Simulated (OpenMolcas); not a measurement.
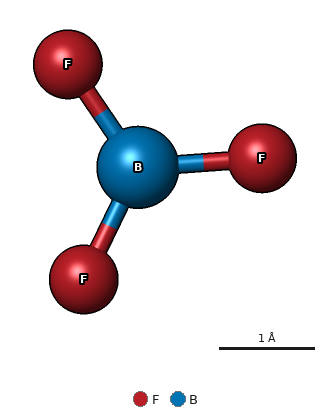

Fig. 1: The structure (ball-and-stick view, seen on its broad side). Bond lengths as drawn: B–F 1.31 Å.

# Energy and gradient calculation, with input and output: BF3 (part 1 of 2)

BF3, SMILES FB(F)F, computed with CASSCF/def2-TZVP (OpenMolcas 26.06).

The geometry comes from this level: PBE0-D4/def2-TZVP.

What the program printed:
```
--- Start Module: gateway ---

                                              &GATEWAY

                       available to each process: 1.9 GB of memory, 1 thread

++    Symmetry information:
      ---------------------

                    Character Table for C1

                             E
                    a        1  x, y, xy, Rz, z, xz, Ry, yz, Rx, I
--

++    Basis set information:
      ----------------------

      Basis set label: F.DEF2-TZVP.....

      Electronic valence basis set:
      ------------------
      Associated Effective Charge   9.000000 au
      Associated Actual Charge      9.000000 au
      Nuclear Model: Point charge

      Shell  nPrim  nBasis  Cartesian Spherical Contaminant
         s      11       5        X
         p       6       3        X
         d       2       2                 X
         f       1       1                 X

      Basis set label: B.DEF2-TZVP.....

      Electronic valence basis set:
      ------------------
      Associated Effective Charge   5.000000 au
      Associated Actual Charge      5.000000 au
      Nuclear Model: Point charge

      Shell  nPrim  nBasis  Cartesian Spherical Contaminant
         s      11       5        X
         p       6       3        X
         d       2       2                 X
         f       1       1                 X

      Basis set label: F.DEF2-TZVP.....

      Electronic valence basis set:
      ------------------
      Associated Effective Charge   9.000000 au
      Associated Actual Charge      9.000000 au
      Nuclear Model: Point charge

      Shell  nPrim  nBasis  Cartesian Spherical Contaminant
         s      11       5        X
         p       6       3        X
         d       2       2                 X
         f       1       1                 X
--

++    Molecular structure info:
      -------------------------

                    ************************************************
                    **** Cartesian Coordinates / bohr, angstrom ****
                    ************************************************

     Center  Label                x              y              z                     x              y              z
        1      F1               0.000000       0.000000       0.000000              0.000000       0.000000       0.000000
        2      B2               0.000000       0.000000       2.477699              0.000000       0.000000       1.311142
        3      F3               2.145726       0.000000       3.716621              1.135469       0.000000       1.966751
        4      F4              -2.145737       0.000131       3.716599             -1.135475       0.000070       1.966739

                    ***************************************
                    *    InterNuclear Distances / bohr    *
                    ***************************************

               1 F1            2 B2            3 F3            4 F4
    1 F1       0.000000
    2 B2       2.477699        0.000000
    3 F3       4.291552        2.477714        0.000000
    4 F4       4.291538        2.477713        4.291463        0.000000

                    *******************************************
                    *    InterNuclear Distances / angstrom    *
                    *******************************************

               1 F1            2 B2            3 F3            4 F4
    1 F1       0.000000
    2 B2       1.311142        0.000000
    3 F3       2.270991        1.311150        0.000000
    4 F4       2.270984        1.311149        2.270944        0.000000

                    **************************************
                    *    Valence Bond Angles / degree    *
                    **************************************
                          Atom centers                 Phi
                      1 F1       2 B2       3 F3       120.00
                      1 F1       2 B2       4 F4       120.00
                      3 F3       2 B2       4 F4       120.00
--

            Nuclear Potential Energy            111.10915135 au

--- Stop Module: gateway /rc=_RC_ALL_IS_WELL_ ---

--- Start Module: seward ---

                                              &SEWARD

                       available to each process: 1.9 GB of memory, 1 thread

               SEWARD will generate:
                  Multipole Moment integrals up to order  2
                  Kinetic Energy integrals
                  Nuclear Attraction integrals (point charge)
                  One-Electron Hamiltonian integrals
                  Velocity integrals
                  Orbital angular momentum around ( -0.0000   0.0000   2.4777 )
                  Velocity quadrupole around ( -0.0000   0.0000   2.4777 )
                  RI decomposed two-electron repulsion integrals stored Cholesky style
                   - acCD auxiliary basis
                   - CD Threshold:   1.00E-04

                   Integrals are discarded if absolute value <: 1.00E-14
                   Integral cutoff threshold is set to       <: 1.00E-16

            Nuclear Potential Energy            111.10915135 au

      Basis set specifications :
      Symmetry species         a
      Basis functions          124

--- Stop Module: seward /rc=_RC_ALL_IS_WELL_ ---
--- Module seward spent 1 second ---

--- Start Module: rasscf ---

                                              &RASSCF

                       available to each process: 1.9 GB of memory, 1 thread

      Header of the ONEINT file:
      --------------------------

      OrdInt status: non-squared

      Cartesian coordinates in angstrom:
      -----------------------------------------------------
      No.  Label        X            Y            Z
      -----------------------------------------------------
       1   F1         0.00000000   0.00000000   0.00000000
       2   B2         0.00000000   0.00000000   1.31114200
       3   F3         1.13546941   0.00000000   1.96675128
       4   F4        -1.13547507   0.00006956   1.96673949
      -----------------------------------------------------
      Nuclear repulsion energy =  111.10915135

++    Wave function specifications:
      -----------------------------

      Number of closed shell electrons          30
      Number of electrons in active shells       2
      Max number of holes in RAS1 space          0
      Max nr of electrons in RAS3 space          0
      Number of inactive orbitals               15
      Number of active orbitals                  2
      Number of secondary orbitals             107
      Spin quantum number                      0.0
      State symmetry                             1
--

++    Orbital specifications:
      -----------------------

      Symmetry species                           1
                                                 a
      Frozen orbitals                            0
      Inactive orbitals                         15
      Active orbitals                            2
      RAS1 orbitals                              0
      RAS2 orbitals                              2
      RAS3 orbitals                              0
      Secondary orbitals                       107
      Deleted orbitals                           0
      Number of basis functions                124
--

++    CI expansion specifications:
      ----------------------------

      Number of CSFs                             3
      Number of spin combinations                3
      Number of determinants                     4
      Number of root(s) required                 3
      Root chosen for geometry opt.              3
      CI roots used                              1     2     3
      weights                                0.333 0.333 0.333
      highest root included in the CI            3
      max. size of the explicit Hamiltonian      3
--

++    Optimization specifications:
      ----------------------------

      RASSCF algorithm: LK RI/DF
      Maximum number of macro iterations       200
      Maximum number of SX iterations          100
      Threshold for RASSCF energy            1.000E-08
      Threshold for max MO rotation          1.000E-01
      Threshold for max BLB element          1.000E-04
      Level shift parameter                  5.000E-01
      Make Quasi-Newton update
--

      The MO-coefficients are taken from the file:
      step2.RasOrb
      Title: RASSCF average (pseudo-natural) orbitals

      Total molecular charge    0.00

      ************************************************************************************************************************
      *                                            Wave function control section                                             *
      ************************************************************************************************************************

                                         RASSCF iterations: Energy and convergence statistics
                                         ----------------------------------------------------

          iter iter root      energy       change     param      element    value   shift minimum  type update hh:mm:ss
 Nr of preliminary CI iterations:   1
        1   1    3    0  -322.78346670    0.00E+00   3.28E-06    8  37 1  3.71E-06   0.20   0.00    SX    NO    0:00:00
        2   1    3    0  -322.78346670   -8.86E-11  -3.20E-06   17  18 1  2.19E-06   0.20   0.00    SX    NO    0:00:00
        3   1    3    0  -322.78346670   -3.69E-11   3.11E-06   17  18 1  2.13E-06   0.20   0.00    SX    NO    0:00:00
        4   1    3    0  -322.78346670   -2.74E-11  -3.03E-06   17  18 1  2.08E-06   0.20   0.00    SX    NO    0:00:00
      Convergence after  4 iterations
        5   1    3    0  -322.78346670   -2.35E-11  -3.03E-06   17  18 1  2.02E-06   0.20   0.00    SX    NO    0:00:00

      ************************************************************************************************************************
                                                      Wave function printout:
                       occupation of active orbitals, and spin coupling of open shells (u,d: Spin up or down)
      ************************************************************************************************************************

      Note: transformation to natural orbitals
      has been made, which may change the order of the CSFs.

      printout of CI-coefficients larger than  0.05 for root  1
      energy=    -323.316821
      conf/sym  11     Coeff  Weight
             1  20   0.98834 0.97682
             2  ud  -0.15202 0.02311

      printout of CI-coefficients larger than  0.05 for root  2
      energy=    -322.839314
      conf/sym  11     Coeff  Weight
             1  20   0.15151 0.02296
             2  ud   0.97677 0.95409
             3  02  -0.15151 0.02296

      printout of CI-coefficients larger than  0.05 for root  3
      energy=    -322.194266
      conf/sym  11     Coeff  Weight
             2  ud   0.15099 0.02280
             3  02   0.98842 0.97698

      Natural orbitals and occupation numbers for root  1
      sym 1:   1.999977   0.000023

      Natural orbitals and occupation numbers for root  2
      sym 1:   1.000000   1.000000

      Natural orbitals and occupation numbers for root  3
      sym 1:   0.000023   1.999977

      ************************************************************************************************************************
      *                                                    Final results                                                     *
      ************************************************************************************************************************

++    Final optimization conditions:
      ------------------------------
```

The OpenMolcas run behind this (4 atoms in its input) took 11 s of wall time on one thread of Arm Neoverse V2. Command: `pymolcas step3.inp > step3.log`. The host was shared with other jobs.
